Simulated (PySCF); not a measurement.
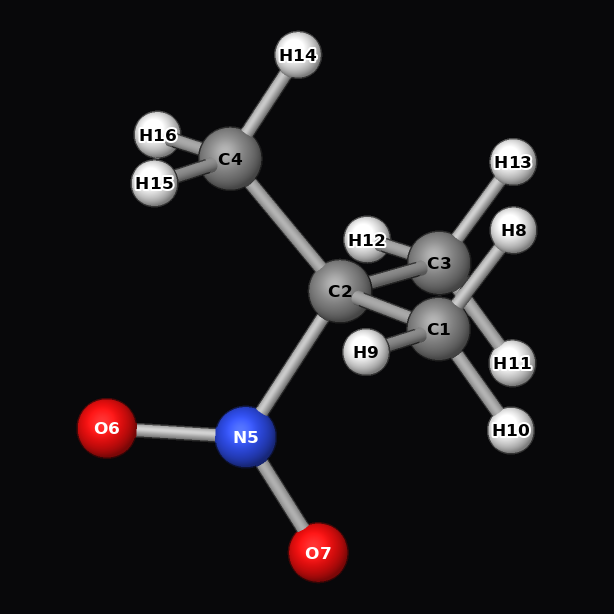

The questions are on isotropic NMR shieldings of the C atoms. Computed geometry: PBE0-D3(BJ)/def2-SVP optimisation. No frequency run is at hand to confirm it as a minimum. Properties computed with GIAO BP86/pcSseg-1 NMR shielding, non-relativistic, gas phase (PySCF 2.14.0).

List the isotropic NMR shieldings of the C atoms.

```tsv
atom	σ (ppm)
C1	147.9
C2	95.3
C3	148.0
C4	151.8
```

Time and hardware: the BP86/pcSseg-1 NMR shielding run behind this (16 atoms in its input) took 19 s (wall time) on one thread of Intel Xeon 6975P-C, with a peak memory of 0.93 GiB. The host was shared with other jobs, which can slow a run.
